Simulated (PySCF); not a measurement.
# NMR shielding calculation of C5H10Si

- system: C5H10Si, SMILES C=C(C)[SiH]1CC1
- method: common gauge origin mPW1PW91/3-21G NMR shielding, non-relativistic, gas phase (PySCF 2.14.0)

Some settings of this run were made unusual or wrong on purpose. The geometry comes from this level: GFN2-xTB.

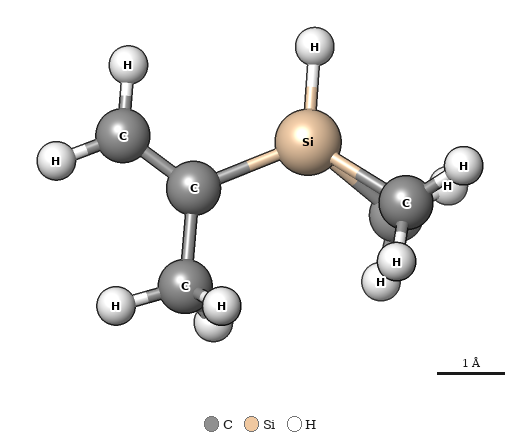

The input geometry (ball-and-stick view, seen on its broad side). Bond lengths as drawn: C–C 1.33 to 1.53 Å, C–H 1.08 to 1.09 Å, C–Si 1.88 to 1.89 Å and H–Si 1.46 Å.

**What the run reported**

- outcome: converged
- total energy: −483.348853 hartree
- HOMO: −6.39 eV
- LUMO: 0.21 eV
- dipole moment: 0.58 D
- isotropic shielding, C: −884.7 to 1695.0 ppm
- isotropic shielding, Si: 564.1 ppm
- isotropic shielding, H: −1400.6 to 1756.1 ppm
- hardware: 1 CPU thread, shared host
- wall time: 48 s (CPU time 22 s; the host was busy)
- peak memory: 0.49 GiB

**What went wrong**

Some settings of this run were drawn to be unusual or wrong; see gauge = [0, 0, 50]. It converged; results that depend on the unusual settings are not reference values.

**Input file**
```
{"job": {"kind": "nmr", "xc": "mPW1PW91", "basis": "3-21G", "pop": false, "gauge": [0, 0, 50], "scf": {"max_cycle": 80}}, "charge": 0, "multiplicity": 1}
C     -1.993817     1.435520    -0.304958
C     -1.109794     0.457652    -0.149818
C     -1.529834    -0.980650    -0.121524
Si     0.717764     0.828164     0.049159
C      1.982000    -0.448187    -0.529186
C      1.806140    -0.390214     0.993859
H     -3.049890     1.243257    -0.421983
H     -1.698412     2.471333    -0.322957
H     -1.256535    -1.432364     0.831315
H     -2.604893    -1.080121    -0.259397
H     -1.023186    -1.537911    -0.908233
H      1.100903     2.231780     0.034891
H      2.943350    -0.123788    -0.900441
H      1.666143    -1.364692    -1.007732
H      1.383106    -1.271262     1.455673
H      2.659357    -0.029571     1.549920
```

The first line tells a small driver script what to run in PySCF; the rest is the geometry in Å.

Command:
```bash
OMP_NUM_THREADS=1 python <driver script> task.json out
```

**What the program printed**
```
final grid: 121688 points
cycle   1  E = -483.3073913617  dE =  2.982e-01  |g| = 3.873e-01  |ddm| = 3.713e+00
cycle   2  E = -483.2956753932  dE =  1.172e-02  |g| = 4.316e-01  |ddm| = 9.758e-01
cycle   3  E = -483.3480189408  dE = -5.234e-02  |g| = 5.151e-02  |ddm| = 5.846e-01
cycle   4  E = -483.3487252555  dE = -7.063e-04  |g| = 2.096e-02  |ddm| = 1.029e-01
cycle   5  E = -483.3488473466  dE = -1.221e-04  |g| = 4.318e-03  |ddm| = 2.684e-02
cycle   6  E = -483.3488523360  dE = -4.989e-06  |g| = 1.345e-03  |ddm| = 6.253e-03
cycle   7  E = -483.3488528288  dE = -4.928e-07  |g| = 1.919e-04  |ddm| = 1.825e-03
cycle   8  E = -483.3488528410  dE = -1.218e-08  |g| = 3.059e-05  |ddm| = 3.239e-04
cycle   9  E = -483.3488528413  dE = -3.211e-10  |g| = 5.808e-06  |ddm| = 6.308e-05
converged SCF energy = -483.3488528413

GIAO shielding tensors (ppm)
atom      isotropic    diamagn.    paramagn.     s11        s22        s33       span
  0 C     -113.990     -32.122     -81.868  -1118.002   -402.576   1178.609   2296.611
  1 C      133.756     358.516    -224.760   -465.601     64.364    802.506   1268.108
  2 C      209.699     317.984    -108.285   -631.800    141.350   1119.546   1751.346
  3 Si     564.140    1000.234    -436.093    -11.745    758.475    945.691    957.436
  4 C     -884.746   -1297.926     413.180  -1871.207  -1580.089    797.058   2668.265
  5 C     1694.961    2464.703    -769.742    -83.041   2571.441   2596.483   2679.524
  6 H     -349.275    -539.301     190.026  -1850.047   -653.666   1455.888   3305.935
  7 H     -173.097    -242.131      69.034  -1723.518   -393.685   1597.913   3321.431
  8 H     1756.148    2976.407   -1220.259   -362.461   2611.188   3019.717   3382.178
  9 H     -254.588    -438.532     183.944  -1846.779   -476.720   1559.735   3406.514
 10 H    -1400.604   -2433.384    1032.780  -2723.510  -2179.738    701.436   3424.947
 11 H      -20.299      -6.561     -13.738  -2289.508   -101.518   2330.129   4619.637
 12 H    -1188.597   -1880.522     691.925  -2914.713  -1822.615   1171.539   4086.252
 13 H    -1356.767   -2164.078     807.311  -2951.647  -2129.623   1010.969   3962.616
 14 H     1620.416    2552.082    -931.666   -731.441   2338.799   3253.890   3985.330
 15 H     1652.480    2568.947    -916.467   -755.028   2406.826   3305.641   4060.669
```

Hardware: one thread of Intel Xeon at 2.5 GHz. The machine was shared with other jobs.
